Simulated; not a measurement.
F2H3N2Nb (SMILES [NH]=[Nb]([NH2])([F])[F])

```xyz
8

N    -0.9761    1.2269    0.5334
Nb   -0.0482    0.2794   -0.5909
N     0.6767   -1.1476    0.5297
F    -1.1520   -0.4281   -1.9416
F     1.3382    1.3043   -1.3464
H    -1.5451    1.8579    1.0768
H     0.5258   -1.2704    1.5184
H     1.2730   -1.8796    0.1651
```

Geometry: PBE0-D4/def2-TZVP; core potentials replace the inner electrons of Nb.

The calculation used RKS PBE0-D4/def2-TZVPP.

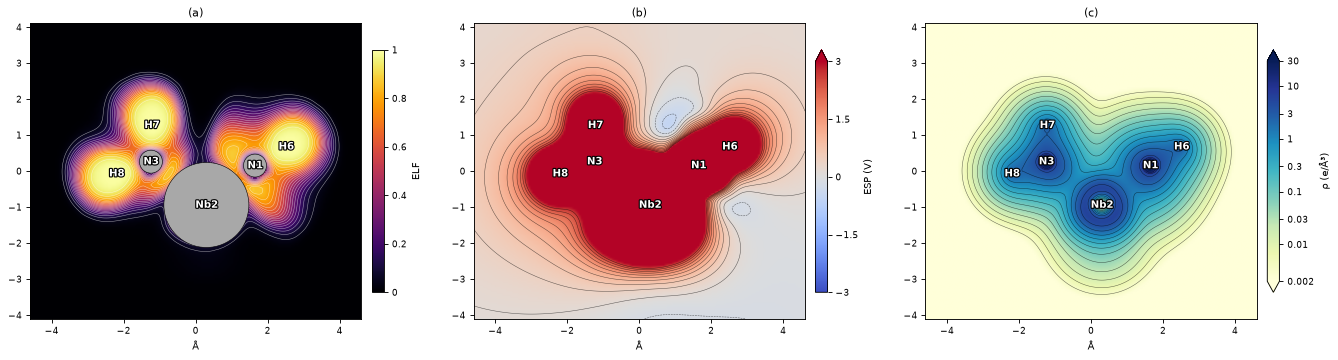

Figure 1. (a) electron localisation function; (b) electrostatic potential; (c) electron density on the plane of atoms N1, Nb2 and N3. Grey discs cover the atomic cores in the ELF map.

Describe what can be read from this map.

Answer. The section cuts through N, Nb and H sites. Nb–N (1.74 Å): the density is about 1.6 e/Å³ at the midpoint; the ELF peaks at about 0.75 in the valence shell of N, 0.5 Å from its nucleus, and drops to about 0.35 between the two atoms. N–H (1.01 Å): ρ is about 2.9 e/Å³ halfway; the ELF climbs to about 1 towards the hydrogen, as it does in any bond to H (a covalent bond by its length). Nb–N (1.95 Å): the density is about 1 e/Å³ at the midpoint; the ELF peaks at about 0.85 in the valence shell of N, 0.6 Å from its nucleus, and is about 0.30 at the midpoint. In this plane, outside the dense part of the molecule, the potential is most negative (−0.5 V) near N1.

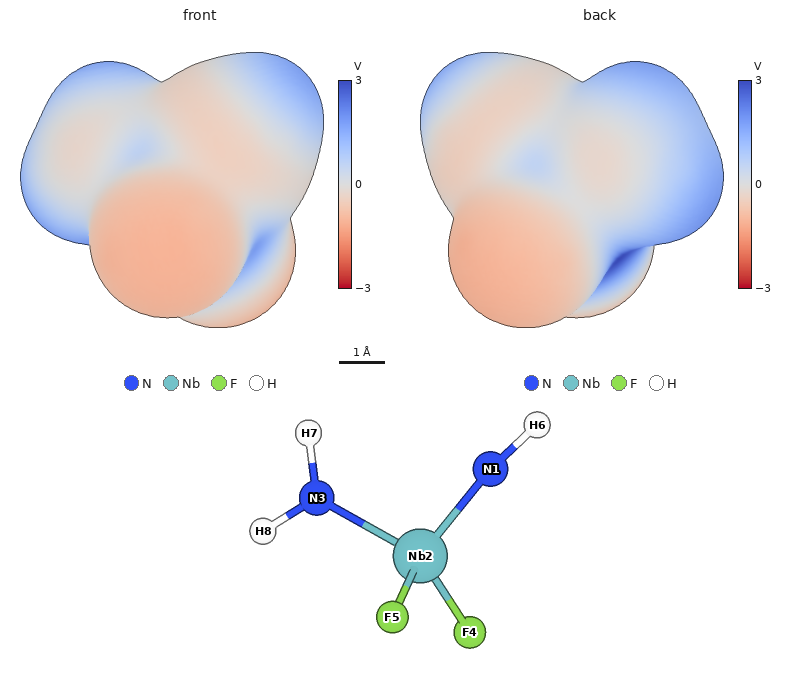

Figure 2. The molecular electrostatic potential painted on the density surface at 0.001 e/bohr³, seen from the front and from behind; the colour scale runs from red (negative) to blue (positive). The bare structure is drawn below in the same view.

Describe the electrostatic potential map.

Answer. The most negative region (about −1.1 V, or −25 kcal/mol for a unit charge) lies over F4 and F5, the most positive (about +2.6 V, or +60 kcal/mol for a unit charge) over Nb2.

Timing: a run of the PBE0-D4/def2-TZVPP single point behind this (8 atoms in its input) needed 1.9 s on 4 threads of Arm Neoverse V2. The command was `dft run in.yaml --threads 4 --pin off --events-out ev --progress --plain --max-ram 10444MiB`. The host was shared with other jobs. The program was a development build.
